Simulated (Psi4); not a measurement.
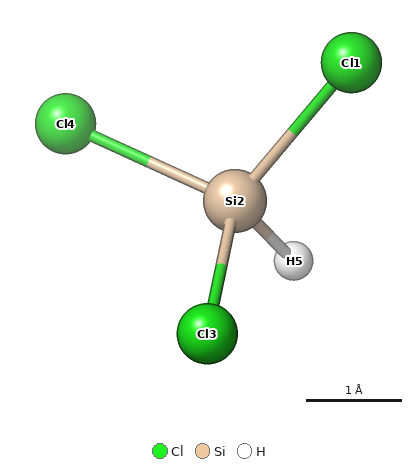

The structure as given in the input (ball-and-stick view, seen at a tilt; atoms are numbered from 1 in the order of the input). Bond lengths as drawn: Cl–Si 2.03 Å and H–Si 1.47 Å.

Property calculation of SiHCl3

System: SiHCl3, SMILES Cl[SiH](Cl)Cl.
Method: CASSCF/def2-SVP, RHF (Psi4 1.11).

The geometry comes from this level: PBE0-D4/def2-TZVP.

The input (job.dat)
```
memory 1600 mb

molecule {
  0 1
  Cl     3.19539460    -1.07984620     1.68540894
  Si    -0.15363473    -0.02398062     0.14256094
  Cl     0.03344815     3.65416341    -0.92840355
  Cl    -0.89954743    -2.21196222    -2.91809618
  H     -2.17566058    -0.33837436     2.01851096
  units au
  symmetry c1
}

set {
  basis def2-SVP
  puream true
  scf_type df
  restricted_docc [32]
  active [2]
  mcscf_type df
  mcscf_maxiter 80
  mcscf_r_convergence 0.0001
  mcscf_e_convergence 1e-06
  nat_orbs true
}

e, wfn = energy("casscf", return_wfn=True)
oeprop(wfn, "DIPOLE", "QUADRUPOLE", "MULLIKEN_CHARGES", "LOWDIN_CHARGES", title="CASSCF")
```

Launch command:
```bash
psi4 -n 1 job.dat job.out
```

Output
```
Psi4 1.11 release

   => Loading Basis Set <=

    Name: DEF2-SVP
    Role: ORBITAL
    Keyword: BASIS

         ---------------------------------------------------------
                                   SCF
                              RHF Reference
                        1 Threads,   1525 MiB Core
         ---------------------------------------------------------

  ==> Geometry <==

    Molecular point group: c1
    Full point group: C1

    Geometry (in Bohr), charge = 0, multiplicity = 1:

       Center              X                  Y                   Z               Mass
    ------------   -----------------  -----------------  -----------------  -----------------
         CL           2.635523519747    -1.166925877563     2.204846257109    34.968852682000
         SI          -0.713505810253    -0.111060297563     0.661998257109    27.976926534650
         CL          -0.526422930253     3.567083732437    -0.408966232891    34.968852682000
         CL          -1.459418510253    -2.299041897563    -2.398658862891    34.968852682000
         H           -2.735531660253    -0.425454037563     2.537948277109     1.007825032230

  Running in c1 symmetry.

  Rotational constants: A =      0.08175  B =      0.08174  C =      0.04387 [cm^-1]
  Rotational constants: A =   2450.65873  B =   2450.52541  C =   1315.19335 [MHz]
  Nuclear repulsion =  338.990847856864434

  Charge       = 0
  Multiplicity = 1
  Electrons    = 66
  Nalpha       = 33
  Nbeta        = 33

  ==> Algorithm <==

  SCF Algorithm Type is DF.
  DIIS enabled.
  MOM disabled.
  Fractional occupation disabled.
  Guess Type is SAD.
  Energy threshold   = 1.00e-08
  Density threshold  = 1.00e-08
  Integral threshold = 1.00e-12

  ==> Primary Basis <==

  Basis Set: DEF2-SVP
    Blend: DEF2-SVP
    Number of shells: 35
    Number of basis functions: 77
    Number of Cartesian functions: 81
    Spherical Harmonics?: true
    Max angular momentum: 2

   => Loading Basis Set <=

    Name: (DEF2-SVP AUX)
    Role: JKFIT
    Keyword: DF_BASIS_SCF

  ==> Integral Setup <==

  DFHelper Memory: AOs need 0.026 GiB; user supplied 1.118 GiB.
  SCF_SUBTYPE=INCORE selected. In-core MEM_DF algorithm will be used.
  Using in-core AOs.

  ==> MemDFJK: Density-Fitted J/K Matrices <==

    J tasked:                   Yes
    K tasked:                   Yes
    wK tasked:                   No
    Memory [MiB]:              1144
    Algorithm:                 Core
    Schwarz Cutoff:           1E-12
    Mask sparsity (%):       3.6431
    Fitting Condition:        1E-10

   => Auxiliary Basis Set <=

  Basis Set: (DEF2-SVP AUX)
    Blend: DEF2-UNIVERSAL-JKFIT
    Number of shells: 158
    Number of basis functions: 530
    Number of Cartesian functions: 640
    Spherical Harmonics?: true
    Max angular momentum: 4

  Minimum eigenvalue in the overlap matrix is 1.2960210270E-02.
  Reciprocal condition number of the overlap matrix is 3.5016755385E-03.
    Using symmetric orthogonalization.

  ==> Pre-Iterations <==

  SCF Guess: Superposition of Atomic Densities via on-the-fly atomic UHF (no occupation information).

   -------------------------
    Irrep   Nso     Nmo
   -------------------------
     A         77      77
   -------------------------
    Total      77      77
   -------------------------

  ==> Iterations <==

                           Total Energy        Delta E     RMS |[F,P]|

   @DF-RHF iter SAD: -1667.51099141000805   -1.66751e+03   0.00000e+00
   @DF-RHF iter   1: -1667.60580275447819   -9.48113e-02   3.02078e-03 ADIIS/DIIS
   @DF-RHF iter   2: -1667.63408779373640   -2.82850e-02   1.43784e-03 ADIIS/DIIS
   @DF-RHF iter   3: -1667.64137991376765   -7.29212e-03   2.33680e-04 ADIIS/DIIS
   @DF-RHF iter   4: -1667.64174791577602   -3.68002e-04   4.72208e-05 DIIS
   @DF-RHF iter   5: -1667.64176571455505   -1.77988e-05   1.26918e-05 DIIS
   @DF-RHF iter   6: -1667.64176716397651   -1.44942e-06   2.55514e-06 DIIS
   @DF-RHF iter   7: -1667.64176722603020   -6.20537e-08   4.03123e-07 DIIS
   @DF-RHF iter   8: -1667.64176722738421   -1.35401e-09   9.71993e-08 DIIS
   @DF-RHF iter   9: -1667.64176722744764   -6.34373e-11   2.07862e-08 DIIS
   @DF-RHF iter  10: -1667.64176722745333   -5.68434e-12   4.03867e-09 DIIS
  Energy and wave function converged.

  ==> Post-Iterations <==

    Orbital Energies [Eh]
    ---------------------

    Doubly Occupied:

       1A   -104.811231     2A   -104.811152     3A   -104.811147
       4A    -68.887655     5A    -10.576254     6A    -10.576253
       7A    -10.576248     8A     -8.050738     9A     -8.050736
      10A     -8.050730    11A     -8.048059    12A     -8.048056
      13A     -8.048052    14A     -8.048042    15A     -8.048033
      16A     -8.048029    17A     -6.249083    18A     -4.360387
      19A     -4.360387    20A     -4.358318    21A     -1.152388
      22A     -1.108207    23A     -1.108206    24A     -0.725767
      25A     -0.587252    26A     -0.579080    27A     -0.579079
      28A     -0.505232    29A     -0.505232    30A     -0.479899
      31A     -0.479897    32A     -0.473154    33A     -0.464552

    Virtual:

      34A      0.165416    35A      0.165420    36A      0.170634
      37A      0.203228    38A      0.270473    39A      0.451078
      40A      0.470834    41A      0.470839    42A      0.523818
      43A      0.523819    44A      0.654312    45A      0.693273
      46A      0.693281    47A      0.785641    48A      0.785642
      49A      0.854903    50A      0.961519    51A      0.978500
      52A      1.003645    53A      1.003646    54A      1.010703
      55A      1.010704    56A      1.012038    57A      1.023256
      58A      1.023258    59A      1.028245    60A      1.057638
      61A      1.073879    62A      1.073882    63A      1.202854
      64A      1.202862    65A      1.207596    66A      1.222904
      67A      1.254903    68A      1.254923    69A      1.325012
      70A      1.325013    71A      1.365028    72A      1.617390
      73A      1.617402    74A      1.643395    75A      1.878422
      76A      1.878425    77A      2.383762

    Final Occupation by Irrep:
              A
    DOCC [    33 ]
    NA   [    33 ]
    NB   [    33 ]

  @DF-RHF Final Energy: -1667.64176722745333

   => Energetics <=

    Nuclear Repulsion Energy =            338.9908478568644341
    One-Electron Energy =               -2982.1321616291925238
    Two-Electron Energy =                 975.4995465448745335
    Total Energy =                      -1667.6417672274533288

Computation Completed

Properties will be evaluated at   0.000000,   0.000000,   0.000000 [a0]

Properties computed using the SCF density matrix

 Multipole Moments:

 ------------------------------------------------------------------------------------
     Multipole            Electronic (a.u.)      Nuclear  (a.u.)        Total (a.u.)
 ------------------------------------------------------------------------------------

 L = 1.  Multiply by 2.5417464519 to convert [e a0] to [Debye]
 Dipole X            :          1.3722884           -1.6800177           -0.3077292
 Dipole Y            :          0.2133661           -0.2613269           -0.0479608
 Dipole Z            :         -1.2731422            1.5586836            0.2855414
 Magnitude           :                                                    0.4225298

 ------------------------------------------------------------------------------------

	total time  =          2 seconds =       0.03 minutes
  Constructing Basis Sets for MCSCF...

   => Loading Basis Set <=

    Name: (DEF2-SVP AUX)
    Role: JKFIT
    Keyword: DF_BASIS_SCF

         ---------------------------------------------------------
                Multi-Configurational Self-Consistent Field
                            (a 'D E T C I' module)

         ---------------------------------------------------------

   ==> Parameters <==

    EX LEVEL       =        2      H0 BLOCKSIZE  =     1000
    VAL EX LEVEL   =        0      H0 GUESS SIZE =     1000
    H0COUPLINGSIZE =        0      H0 COUPLING   =       NO
    MAXITER        =       12      NUM PRINT     =       20
    NUM ROOTS      =        1      ICORE         =        1
    PRINT LVL      =        1      FCI           =      YES
    R CONV         = 1.00e-07      MIXED         =      YES
    E CONV         = 1.00e-06      MIXED4        =      YES
    R4S            =       NO      REPL OTF      =       NO
    DIAG METHOD    =      SEM      FOLLOW ROOT   =        0
    PRECONDITIONER = DAVIDSON      UPDATE        = DAVIDSON
    S              =   0.0000      Ms0           =      YES
    GUESS VECTOR   =  H0BLOCK      OPENTYPE      =     NONE
    COLLAPSE SIZE  =        1      HD AVG        = EVANGELISTI
    MAX NUM VECS   =       13      REF SYM       =     AUTO
    IOPEN        =       NO

    EX ALLOW       =  1  1
    STATE AVERAGE  =  0(1.00)

   ==> CI Orbital and Space information <==

   ------------------------------------
               Space    Total     A
   ------------------------------------
                 Nso       77    77
                 Nmo       77    77
               Ndocc       33    33
               Nsocc        0     0
   ------------------------------------
               MCSCF Spaces
   ------------------------------------
         Frozen DOCC        0     0
     Restricted DOCC       32    32
              Active        2     2
     Restricted UOCC       43    43
         Frozen UOCC        0     0
   ------------------------------------

   ==> Setting up CI strings <==

    There are 2 alpha and 2 beta strings
    The CI space requires 4 (4.00E+00) determinants and 1 blocks

   ==> Setting up DF-MCSCF integrals <==

  DFHelper Memory: AOs need 0.026 GiB; user supplied 1.192 GiB.
  SCF_SUBTYPE=INCORE selected. In-core MEM_DF algorithm will be used.
  Using in-core AOs.

  ==> MemDFJK: Density-Fitted J/K Matrices <==

    J tasked:                   Yes
    K tasked:                   Yes
    wK tasked:                   No
    Memory [MiB]:              1220
    Algorithm:                 Core
    Schwarz Cutoff:           1E-12
    Mask sparsity (%):       3.6431
    Fitting Condition:        1E-10

   => Auxiliary Basis Set <=

  Basis Set: (DEF2-SVP AUX)
    Blend: DEF2-UNIVERSAL-JKFIT
    Number of shells: 158
    Number of basis functions: 530
    Number of Cartesian functions: 640
    Spherical Harmonics?: true
    Max angular momentum: 4

  DFHelper Memory: AOs need 0.026 GiB; user supplied 1.192 GiB.
  SCF_SUBTYPE=INCORE selected. In-core MEM_DF algorithm will be used.
  Using in-core AOs.

   ==> Starting DF-MCSCF iterations <==

           Iter         Total Energy       Delta E   Orb RMS    CI RMS  NCI NORB
   @DF-MCSCF  1:  -1667.641915769601   -1.4854e-04  4.67e-05  1.34e-13    1    1  Initial CI
   @DF-MCSCF  2:  -1667.642908754783   -9.9299e-04  2.19e-04  1.74e-14    2    1  TS
   @DF-MCSCF  3:  -1667.643482259914   -5.7351e-04  1.71e-04  2.92e-14    2    1  TS
   @DF-MCSCF  4:  -1667.643748462094   -2.6620e-04  1.28e-04  3.23e-14    2    1  TS, DIIS
   @DF-MCSCF  5:  -1667.644129241501   -3.8078e-04  1.51e-04  3.10e-14    2    1  TS, DIIS
   @DF-MCSCF  6:  -1667.643997731602    1.3151e-04  1.40e-04  3.33e-14    2    1  TS, DIIS
   @DF-MCSCF  7:  -1667.643849872922    1.4786e-04  1.22e-04  3.92e-14    2    1  TS, DIIS
   @DF-MCSCF  8:  -1667.643899397905   -4.9525e-05  1.21e-04  3.20e-14    2    1  TS, DIIS
   @DF-MCSCF  9:  -1667.643992909418   -9.3512e-05  1.15e-04  2.51e-14    2    1  TS, DIIS
   @DF-MCSCF 10:  -1667.644249032257   -2.5612e-04  1.11e-04  2.87e-14    2    1  TS, DIIS
   @DF-MCSCF 11:  -1667.644339167562   -9.0135e-05  1.12e-04  3.04e-14    2    1  TS, DIIS
   @DF-MCSCF 12:  -1667.644570467754   -2.3130e-04  1.14e-04  2.32e-14    2    1  TS, DIIS
   @DF-MCSCF 13:  -1667.644561789038    8.6787e-06  9.37e-05  1.53e-14    2    1  TS, DIIS
   @DF-MCSCF 14:  -1667.644735458475   -1.7367e-04  7.87e-05  1.42e-14    2    1  TS, DIIS
   @DF-MCSCF 15:  -1667.644825472647   -9.0014e-05  8.41e-05  2.12e-14    2    1  TS, DIIS
   @DF-MCSCF 16:  -1667.644910566018   -8.5093e-05  8.60e-05  2.71e-14    2    1  TS, DIIS
   @DF-MCSCF 17:  -1667.644868520322    4.2046e-05  7.81e-05  1.86e-14    2    1  TS, DIIS
   @DF-MCSCF 18:  -1667.644969763285   -1.0124e-04  6.82e-05  1.84e-14    2    1  TS, DIIS
   @DF-MCSCF 19:  -1667.645007725420   -3.7962e-05  6.51e-05  1.65e-14    2    1  TS, DIIS
   @DF-MCSCF 20:  -1667.645082055449   -7.4330e-05  5.97e-05  1.43e-14    2    1  TS, DIIS
   @DF-MCSCF 21:  -1667.645114980826   -3.2925e-05  5.25e-05  1.30e-14    2    1  TS, DIIS
   @DF-MCSCF 22:  -1667.645149774973   -3.4794e-05  4.83e-05  1.96e-14    2    1  TS, DIIS
   @DF-MCSCF 23:  -1667.645144692944    5.0820e-06  4.97e-05  1.75e-14    2    1  TS, DIIS
   @DF-MCSCF 24:  -1667.645140528546    4.1644e-06  4.76e-05  1.94e-14    2    1  TS, DIIS
   @DF-MCSCF 25:  -1667.645142025446   -1.4969e-06  4.19e-05  2.14e-14    2    1  TS, DIIS
   @DF-MCSCF 26:  -1667.645162502490   -2.0477e-05  3.76e-05  1.78e-14    2    1  TS, DIIS
   @DF-MCSCF 27:  -1667.645192319301   -2.9817e-05  2.92e-05  1.69e-14    2    1  TS, DIIS
   @DF-MCSCF 28:  -1667.645211824269   -1.9505e-05  1.59e-05  1.31e-14    2    1  TS, DIIS
   @DF-MCSCF 29:  -1667.645212781857   -9.5759e-07  1.38e-05  1.41e-14    2    1  TS, DIIS

          @DF-MCSCF has converged!

   @DF-MCSCF Final Energy: -1667.645212781857481

   Computing CI Natural Orbitals

   ==> Starting CI iterations <==

    H0 Block Eigenvalue = -1667.64521278

    Simultaneous Expansion Method (Block Davidson Method)
    Using 1 initial trial vectors

     Iter   Root       Total Energy       Delta E      C RMS

   @CI  0:     0  -1667.645212781857   -1.6855E+00   9.4778E-13
    Warning: Norm of correction (root 0) is < 1.0E-13
   @CI  1:     0  -1667.645212781857   0.0000E+00   3.8730E-14 c

   ==> Energetics <==

    SCF energy =         -1667.641767227453329
    Total MCSCF energy = -1667.645212781857481

   ==> MCSCF root 0 information <==

    MCSCF Root 0 energy =  -1667.645212781857481

   Active Space Natural occupation numbers:

         A   1.995468         A   0.004532

   The 4 most important determinants:

    *   1    0.998866  (    0,    0)  33AX
    *   2   -0.047602  (    1,    1)  34AX

Properties will be evaluated at   0.000000,   0.000000,   0.000000 [a0]

Properties computed using the CASSCF density matrix

 Multipole Moments:

 ------------------------------------------------------------------------------------
     Multipole            Electronic (a.u.)      Nuclear  (a.u.)        Total (a.u.)
 ------------------------------------------------------------------------------------

 L = 1.  Multiply by 2.5417464519 to convert [e a0] to [Debye]
 Dipole X            :          1.3753810           -1.6800177           -0.3046367
 Dipole Y            :          0.2089121           -0.2613269           -0.0524149
 Dipole Z            :         -1.2745357            1.5586836            0.2841479
 Magnitude           :                                                    0.4198701

 ------------------------------------------------------------------------------------

Properties will be evaluated at   0.000000,   0.000000,   0.000000 [a0]

Properties computed using the CASSCF density matrix

 Multipole Moments:

 ------------------------------------------------------------------------------------
     Multipole            Electronic (a.u.)      Nuclear  (a.u.)        Total (a.u.)
 ------------------------------------------------------------------------------------

 L = 1.  Multiply by 2.5417464519 to convert [e a0] to [Debye]
 Dipole X            :          1.3753810           -1.6800177           -0.3046367
 Dipole Y            :          0.2089121           -0.2613269           -0.0524149
 Dipole Z            :         -1.2745357            1.5586836            0.2841479
 Magnitude           :                                                    0.4198701

 L = 2.  Multiply by 1.3450342976 to convert [e a0^2] to [Debye ang]
 Quadrupole XX       :       -211.6909304          173.6115322          -38.0793982
 Quadrupole XY       :         25.0857571          -24.8926131            0.1931440
 Quadrupole XZ       :       -149.4583346          148.4012365           -1.0570982
 Quadrupole YY       :       -368.9300161          329.6674247          -39.2625914
 Quadrupole YZ       :        -23.2615004           23.1003562           -0.1611442
 Quadrupole ZZ       :       -234.1081820          195.8733657          -38.2348163
 Traceless XX        :         59.8854458          -59.4392420            0.4462038
 Traceless YY        :        -97.3536399           96.6166505           -0.7369894
 Traceless ZZ        :         37.4681942          -37.1774085            0.2907857

 ------------------------------------------------------------------------------------
  Mulliken Charges: (a.u.)
   Center  Symbol    Alpha    Beta     Spin     Total
       1    CL     8.64632  8.64632  0.00000 -0.29264
       2    SI     6.50329  6.50329  0.00000  0.99343
       3    CL     8.64923  8.64923  0.00000 -0.29845
       4    CL     8.64640  8.64640  0.00000 -0.29279
       5     H     0.55477  0.55477  0.00000 -0.10954

   Total alpha = 33.00000, Total beta = 33.00000, Total charge = -0.00000

  Lowdin Charges: (a.u.)
   Center  Symbol    Alpha    Beta     Spin     Total
       1    CL     8.52946  8.52946  0.00000 -0.05891
       2    SI     6.85497  6.85497  0.00000  0.29005
       3    CL     8.53110  8.53110  0.00000 -0.06220
       4    CL     8.52947  8.52947  0.00000 -0.05894
       5     H     0.55500  0.55500  0.00000 -0.11001

  Total alpha = 33.00000, Total beta = 33.00000, Total charge = -0.00000

    Psi4 run time: 0:00:05.34
```

Summary

| quantity | value |
| --- | --- |
| outcome | converged |
| total energy | −1667.645213 hartree |
| SCF energy | −1667.641767 hartree |
| CASSCF energy | −1667.645213 hartree |
| correlation energy | −0.003446 hartree |
| basis functions | 77 |
| hardware | 1 thread of Intel Xeon @ 2.70GHz, 189 GiB of memory available, shared host |
| wall time | 6.9 s |
| peak memory | 0.26 GiB |

Remarks

The record of the run, not the program, notes: active space taken by orbital order; may be a local solution.
